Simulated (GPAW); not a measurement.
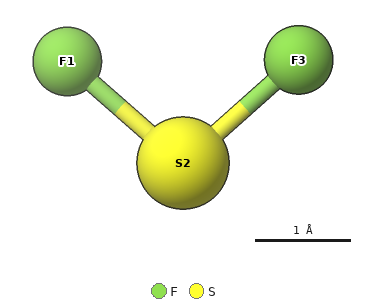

*The structure (ball-and-stick view, seen on its broad side; atoms are numbered from 1 in the order of the input).*

Bond lengths as drawn: F–S 1.63 Å.

Property calculation, with input and output: SF2

The run: property calculation of SF2 (sulfur difluoride), SMILES FSF. Method and program: vdW-DF/szp(dzp), scalar-relativistic datasets (GPAW 26.7.0).

The geometry comes from this level: GFN2-xTB.

### Input file (calc.py)
```python
import numpy as np
from ase.io import read
from ase.units import Debye
from gpaw import GPAW
from gpaw.utilities.adjust_cell import adjust_cell

atoms = read('mol.xyz')
adjust_cell(atoms, 5.0, h=0.2)

calc = GPAW(mode='lcao',
            basis='szp(dzp)',
            h=0.2,
            xc={'name': 'vdW-DF', 'backend': 'libvdwxc'},
            maxiter=100,
            txt='-')
atoms.calc = calc

energy = atoms.get_potential_energy()
print(f'Energy: {energy:.5f} eV')
forces = atoms.get_forces()
print('Forces (eV/Ang)')
for symbol, f in zip(atoms.symbols, forces):
    print(f'{symbol:2} {f[0]:9.4f} {f[1]:9.4f} {f[2]:9.4f}')
dipole = atoms.get_dipole_moment() / Debye
print(f'Dipole: {np.linalg.norm(dipole):.3f} D')
```

### File mol.xyz
```
3

F      0.454740     1.131520     0.375070
S     -0.626960     0.131720    -0.328340
F      0.172220    -1.263230    -0.046730
```

Launched with:
```bash
python3 -u calc.py | tee calc.out
```

### Output
```
__  _  _
 | _ |_)|_||  |
 |__||  | ||/\| - 26.7.0

units:  Angstrom and eV
cores:  1
OpenMP: False

Versions:
  Python: 3.12.14
  ASE:    3.29.0
  Numpy:  2.5.5
  Scipy:  1.18.1
  Libxc:  7.0.0

        _gpaw.cpython-312-aarch64-linux-gnu.so

Input parameters:
  mode=LCAO(),
  basis={'default': 'szp(dzp)'},
  h=0.2,
  maxiter=100,
  xc=XC(name='vdW-DF', backend='libvdwxc')
         .---------------------------.
        /|                           |
       / |                           |
      /  |                           |
     /   |                           |
    /    |                           |
   /     |                           |
  /      |                           |
 *       |                           |
 |       |                           |
 |       |           F               |
 |       |        S                  |
 |       |         F                 |
 |       |                           |
 |       .---------------------------.
 |      /                           /
 |     /                           /
 |    /                           /
 |   /                           /
 |  /                           /
 | /                           /
 |/                           /
 *---------------------------*

Atoms  # Å, Bohr magnetons
|   | symbol |        x |        y |        z |    initial magnetic moments |
|---|--------|----------|----------|----------|-----------------------------|
| 0 |      F | 6.140850 | 7.597375 | 5.951705 | ( 0.0000,  0.0000,  0.0000) |
| 1 |      S | 5.059150 | 6.597575 | 5.248295 | ( 0.0000,  0.0000,  0.0000) |
| 2 |      F | 5.858330 | 5.202625 | 5.529905 | ( 0.0000,  0.0000,  0.0000) |

Unit cell  # Å
| periodic |         x |         y |         z |   lengths |    angles |
|----------|-----------|-----------|-----------|-----------|-----------|
|       no | 11.200000 |  0.000000 |  0.000000 | 11.200000 | 90.000000 |
|       no |  0.000000 | 12.800000 |  0.000000 | 12.800000 | 90.000000 |
|       no |  0.000000 |  0.000000 | 11.200000 | 11.200000 | 90.000000 |

Number of symmetries: 1
Symmetry operations  # r_c * U_cc + t_c -> r_c
|   | kind |            matrix            |
|---|------|------------------------------|
| 0 |  E   |  1, 0, 0,  0, 1, 0,  0, 0, 1 |

BZ-sampling:
  Number of BZ points: 1
  Number of IBZ points: 1

  Monkhorst-Pack size: [1, 1, 1]
  Monkhorst-Pack shift: [0, 0, 0]

K-points  # in reciprocal-cell coordinates
|   |                                coordinates |     weight |
|---|--------------------------------------------|------------|
| 0 | (  0.00000000,   0.00000000,   0.00000000) | 1.00000000 |

basis functions: 27
Spin-components: 1 (collinear spins)
Bands:           12
Projectors:      15
Spin-degeneracy: 2
Datatype:        <class 'float'>

  Storage: CPU
  Wave functions: 2_592 bytes (2_592 per core)

Parallelization:
  kpt:    1
  domain: 1
  band:   1

Density:
  Valence electrons: 20.0
  Components: 1
  Grid points: [56 64 56]
  Charge: 0.0  # |e|

Potential:
  Grid points: [56 64 56]

species:
  F:
    name:    Fluorine
    Z:       9.0
    valence: 7
    core:    2
    charge:  0.0  # [|e|]
    file:    F.revPBE.gz
    compensation charges:
      type: gauss
      rc: 0.20  # [Å]
      lmax: 2
    cutoffs:
      filter: 1.14  # [Å]
      core: 0.74  # [Å]
    projectors
    | kind |    occ | energy [eV] | rcut [Å] |
    |------|--------|-------------|----------|
    |   2s |  2.000 |     -29.933 |    0.635 |
    |   2p |  5.000 |     -11.043 |    0.635 |
    |    s |        |      -2.721 |    0.635 |
    |    p |        |      16.168 |    0.635 |
    |    d |        |       0.000 |    0.635 |

    LCAO basis set for F:
      Name: szp(dzp)
      File: F.dzp.basis.gz
      Number of radial functions: 3
      Number of spherical harmonics: 9
        l=0, rc=3.8594 Bohr: 2s-sz confined orbital
        l=1, rc=4.8750 Bohr: 2p-sz confined orbital
        l=2, rc=4.8750 Bohr: d-type Gaussian polarization
      Number of RI-basis functions 0

  S:
    name:    Sulfur
    Z:       16.0
    valence: 6
    core:    10
    charge:  0.0  # [|e|]
    file:    S.revPBE.gz
    compensation charges:
      type: gauss
      rc: 0.24  # [Å]
      lmax: 2
    cutoffs:
      filter: 1.77  # [Å]
      core: 1.66  # [Å]
    projectors
    | kind |    occ | energy [eV] | rcut [Å] |
    |------|--------|-------------|----------|
    |   3s |  2.000 |     -17.230 |    0.974 |
    |   3p |  4.000 |      -6.978 |    0.979 |
    |    s |        |       9.981 |    0.974 |
    |    p |        |      20.234 |    0.979 |
    |    d |        |       0.000 |    0.900 |

    LCAO basis set for S:
      Name: szp(dzp)
      File: S.dzp.basis.gz
      Number of radial functions: 3
      Number of spherical harmonics: 9
        l=0, rc=5.5156 Bohr: 3s-sz confined orbital
        l=1, rc=6.9375 Bohr: 3p-sz confined orbital
        l=2, rc=6.9375 Bohr: d-type Gaussian polarization
      Number of RI-basis functions 0

Reference energy: -16292.045933  # eV

eigensolver:
  <gpaw.new.lcao.eigensolver.LCAOEigensolver object at 0xf0403da3b920>
density mixing:
  MSR1-Mixer
  Pratt-step length: 0.05
  Maximum mixing coefficient: 0.75
  Old densities: 10
  SVD Regularization: 0.005
  Good broyden scale: 1.0
  Trust region scale: 1.0
  Backstep threshold: 4.0
  History deletion threshold: 6.0
  Fourier metric: weight=20.0, sigma=0.015

occupation numbers:
  # Zero width

FastPoissonSolver using
    Stencil: 6*3+1=19 point O(h^6) finite-difference Laplacian
    FFT axes: []
    FST axes: [np.int64(0), np.int64(2), np.int64(1)]

xc functional:
  name: vdW-DF with libvdwxc
  Mode: serial
  Semilocal: GGA_X_PBE_R+LDA_C_PW with 2 nearest neighbor stencil
  Local blocksize: 112 x 128 x 112
  PAW datasets: revPBE
interpolation: tri-quintic # 5. degree polynomial

         .---------------------------.
        /|                           |
       / |                           |
      /  |                           |
     /   |                           |
    /    |                           |
   /     |                           |
  /      |                           |
 *       |                           |
 |       |                           |
 |       |           F               |
 |       |        S                  |
 |       |         F                 |
 |       |                           |
 |       .---------------------------.
 |      /                           /
 |     /                           /
 |    /                           /
 |   /                           /
 |  /                           /
 | /                           /
 |/                           /
 *---------------------------*

Atoms  # Å, Bohr magnetons
|   | symbol |        x |        y |        z |    initial magnetic moments |
|---|--------|----------|----------|----------|-----------------------------|
| 0 |      F | 6.140850 | 7.597375 | 5.951705 | ( 0.0000,  0.0000,  0.0000) |
| 1 |      S | 5.059150 | 6.597575 | 5.248295 | ( 0.0000,  0.0000,  0.0000) |
| 2 |      F | 5.858330 | 5.202625 | 5.529905 | ( 0.0000,  0.0000,  0.0000) |

Unit cell  # Å
| periodic |         x |         y |         z |   lengths |    angles |
|----------|-----------|-----------|-----------|-----------|-----------|
|       no | 11.200000 |  0.000000 |  0.000000 | 11.200000 | 90.000000 |
|       no |  0.000000 | 12.800000 |  0.000000 | 12.800000 | 90.000000 |
|       no |  0.000000 |  0.000000 | 11.200000 | 11.200000 | 90.000000 |

Number of symmetries: 1
Symmetry operations  # r_c * U_cc + t_c -> r_c
|   | kind |            matrix            |
|---|------|------------------------------|
| 0 |  E   |  1, 0, 0,  0, 1, 0,  0, 0, 1 |

BZ-sampling:
  Number of BZ points: 1
  Number of IBZ points: 1

  Monkhorst-Pack size: [1, 1, 1]
  Monkhorst-Pack shift: [0, 0, 0]

K-points  # in reciprocal-cell coordinates
|   |                                coordinates |     weight |
|---|--------------------------------------------|------------|
| 0 | (  0.00000000,   0.00000000,   0.00000000) | 1.00000000 |

basis functions: 27
Spin-components: 1 (collinear spins)
Bands:           12
Projectors:      15
Spin-degeneracy: 2
Datatype:        <class 'float'>

  Storage: CPU
  Wave functions: 2_592 bytes (2_592 per core)

Parallelization:
  kpt:    1
  domain: 1
  band:   1

Density:
  Valence electrons: 20.0
  Components: 1
  Grid points: [56 64 56]
  Charge: 0.0  # |e|

Potential:
  Grid points: [56 64 56]

species:
  F:
    name:    Fluorine
    Z:       9.0
    valence: 7
    core:    2
    charge:  0.0  # [|e|]
    file:    F.revPBE.gz
    compensation charges:
      type: gauss
      rc: 0.20  # [Å]
      lmax: 2
    cutoffs:
      filter: 1.14  # [Å]
      core: 0.74  # [Å]
    projectors
    | kind |    occ | energy [eV] | rcut [Å] |
    |------|--------|-------------|----------|
    |   2s |  2.000 |     -29.933 |    0.635 |
    |   2p |  5.000 |     -11.043 |    0.635 |
    |    s |        |      -2.721 |    0.635 |
    |    p |        |      16.168 |    0.635 |
    |    d |        |       0.000 |    0.635 |

    LCAO basis set for F:
      Name: szp(dzp)
      File: F.dzp.basis.gz
      Number of radial functions: 3
      Number of spherical harmonics: 9
        l=0, rc=3.8594 Bohr: 2s-sz confined orbital
        l=1, rc=4.8750 Bohr: 2p-sz confined orbital
        l=2, rc=4.8750 Bohr: d-type Gaussian polarization
      Number of RI-basis functions 0

  S:
    name:    Sulfur
    Z:       16.0
    valence: 6
    core:    10
    charge:  0.0  # [|e|]
    file:    S.revPBE.gz
    compensation charges:
      type: gauss
      rc: 0.24  # [Å]
      lmax: 2
    cutoffs:
      filter: 1.77  # [Å]
      core: 1.66  # [Å]
    projectors
    | kind |    occ | energy [eV] | rcut [Å] |
    |------|--------|-------------|----------|
    |   3s |  2.000 |     -17.230 |    0.974 |
    |   3p |  4.000 |      -6.978 |    0.979 |
    |    s |        |       9.981 |    0.974 |
    |    p |        |      20.234 |    0.979 |
    |    d |        |       0.000 |    0.900 |

    LCAO basis set for S:
      Name: szp(dzp)
      File: S.dzp.basis.gz
      Number of radial functions: 3
      Number of spherical harmonics: 9
        l=0, rc=5.5156 Bohr: 3s-sz confined orbital
        l=1, rc=6.9375 Bohr: 3p-sz confined orbital
        l=2, rc=6.9375 Bohr: d-type Gaussian polarization
      Number of RI-basis functions 0

Reference energy: -16292.045933  # eV

eigensolver:
  <gpaw.new.lcao.eigensolver.LCAOEigensolver object at 0xf0403d8bf920>
density mixing:
  MSR1-Mixer
  Pratt-step length: 0.05
  Maximum mixing coefficient: 0.75
  Old densities: 10
  SVD Regularization: 0.005
  Good broyden scale: 1.0
  Trust region scale: 1.0
  Backstep threshold: 4.0
  History deletion threshold: 6.0
  Fourier metric: weight=20.0, sigma=0.015

occupation numbers:
  # Zero width

FastPoissonSolver using
    Stencil: 6*3+1=19 point O(h^6) finite-difference Laplacian
    FFT axes: []
    FST axes: [np.int64(0), np.int64(2), np.int64(1)]

xc functional:
  name: vdW-DF with libvdwxc
  Mode: serial
  Semilocal: GGA_X_PBE_R+LDA_C_PW with 2 nearest neighbor stencil
  Local blocksize: 112 x 128 x 112
  PAW datasets: revPBE
interpolation: tri-quintic # 5. degree polynomial

Initialization done in: 6.072 s

convergence criteria:
- Maximum [total energy] change in last 3 cyles: 0.0005 eV / valence electron
- Maximum integral of absolute [dens]ity change: 0.0001 electrons / valence electron
- Maximum integral of absolute [eigenst]ate change: 4e-08 eV^2 / valence electron
maximum number of iterations: 100

SCF iterations
|iter     |     time |      energy | eigst |  dens |
|---------|----------|-------------|-------|-------|
|iter:   1| 00:00:06 |  -39.711488 |      c|       |
|iter:   2| 00:00:08 |  -39.344537 |      c| -0.95 |
|iter:   3| 00:00:10 |  -37.792897 |      c| -0.99 |
|iter:   4| 00:00:12 |  -37.768833 |      c| -1.65 |
|iter:   5| 00:00:14 |  -37.762578 |      c| -2.04 |
|iter:   6| 00:00:16 |  -37.762441c|      c| -2.88 |
|iter:   7| 00:00:18 |  -37.762440c|      c| -3.54 |
|iter:   8| 00:00:20 |  -37.762440c|      c| -4.22c|

Converged in 8 steps
SCF loop duration: 13.723 s (1.715 s/step)
Energy contributions relative to reference atoms: (reference = -16292.045933)

Energy contributions:
  Kinetic:          29.853866
  Coulomb:         -23.377300
  Zero:              0.798738
  External:          0.000000
  Xc:              -45.037743
  Entropy:           0.000000
  Spinorbit:         0.000000
  ----------------------------
  Free energy:     -37.762440
  Extrapolated:    -37.762440

dipole moment: (-0.182692, 0.038183, -0.095785)  # |e|*Ang

Fermi level: -4.126
Eigenvalues  # (at kpt = [0.000, 0.000, 0.000])
| band index |      eig [eV] | occ [0-2] |
|------------|---------------|-----------|
|          0 |       -30.692 |     2.000 |
|        ... |               |           |
|          2 |       -18.006 |     2.000 |
|          3 |       -12.871 |     2.000 |
|          4 |       -11.892 |     2.000 |
|          5 |       -11.190 |     2.000 |
|          6 |        -9.670 |     2.000 |
|          7 |        -9.629 |     2.000 |
|          8 |        -9.470 |     2.000 |
|          9 |        -5.611 |     2.000 |
|         10 |        -2.642 |     0.000 |
|         11 |        -1.502 |     0.000 |

Gap: 2.969 eV
Transition (v -> c):
  (s=0, k=0, n=9, [0.00, 0.00, 0.00]) -> (s=0, k=0, n=10, [0.00, 0.00, 0.00])
No difference between direct/indirect transitions
vacuum-level: 0.000  # V
Energy: -37.76244 eV

Forces  # eV/Ang
|        x |        y |        z |
|----------|----------|----------|
|  1.37462 |  1.76155 |  0.95537 |  # F    0
| -2.35924 |  0.49986 | -1.25407 |  # S    1
|  0.93868 | -2.29027 |  0.26255 |  # F    2

Force computation time: 0.054  # s
Forces (eV/Ang)
F     1.3746    1.7615    0.9554
S    -2.3592    0.4999   -1.2541
F     0.9387   -2.2903    0.2625
Dipole: 1.008 D
```

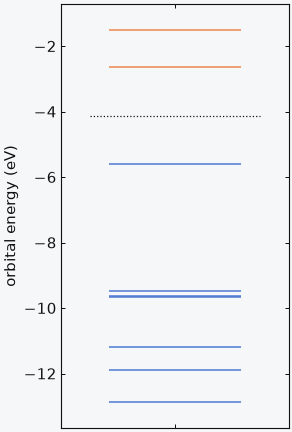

*Orbital energies near the frontier; the dotted line parts filled from empty levels, and levels within 0.02 eV of each other stand side by side.*

Highest filled −5.61 eV, lowest empty −2.64 eV, 2.97 eV apart.

### Results in brief

```csv
quantity,value
outcome,converged
energy relative to the program's reference atoms,−37.7624 eV
basis functions,27
largest force,2.718 eV/Å
HOMO,−5.61 eV
LUMO,−2.64 eV
dipole moment,1.01 D
hardware,"1 thread of Arm Neoverse V1, 24 GiB of memory available, shared host"
wall time,21 s
peak memory,1.1 GiB
```
